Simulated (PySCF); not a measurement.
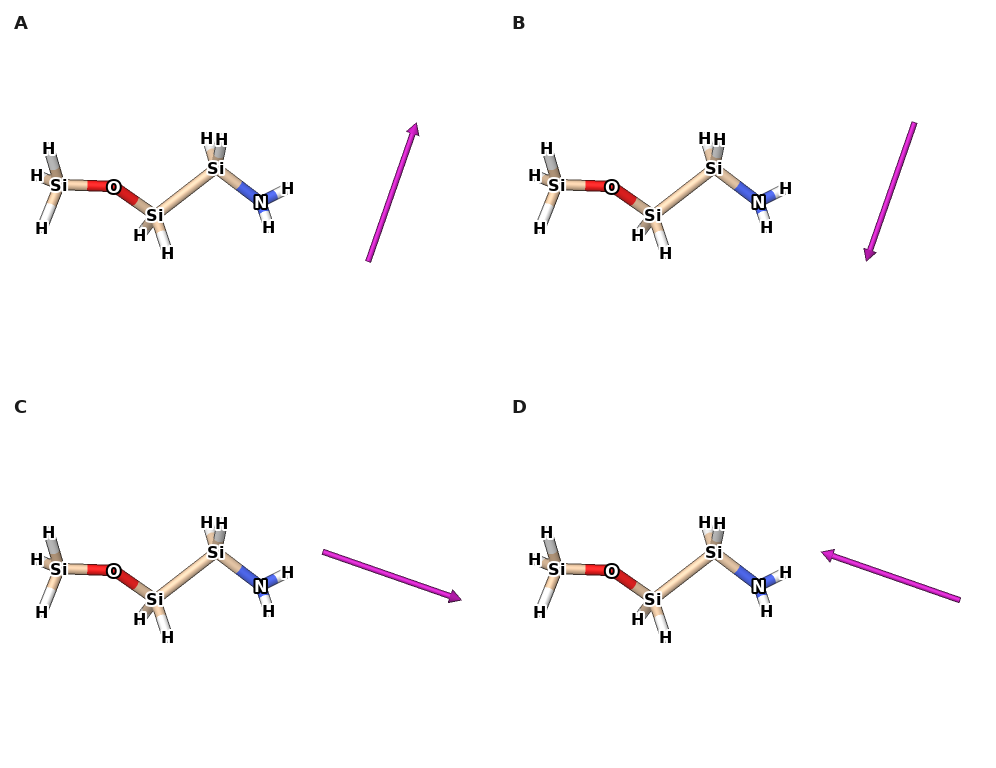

The same molecule four times, each with an arrow. The geometry was computed by an optimisation with PBE0-D3(BJ)/def2-SVP. No frequency run is at hand to confirm it as a minimum. Method: B3LYP/pcSseg-1, gas phase (PySCF 2.14.0).

Which arrow points along the dipole moment, from the negative to the positive end?

C. The dipole moment is 1.39 D.

Timing: the B3LYP/pcSseg-1 NMR shielding run behind this (14 atoms in its input) took 14 s of wall time on one thread of Arm Neoverse V1, with a peak memory of 0.82 GiB. The host was shared, so the time is rough.
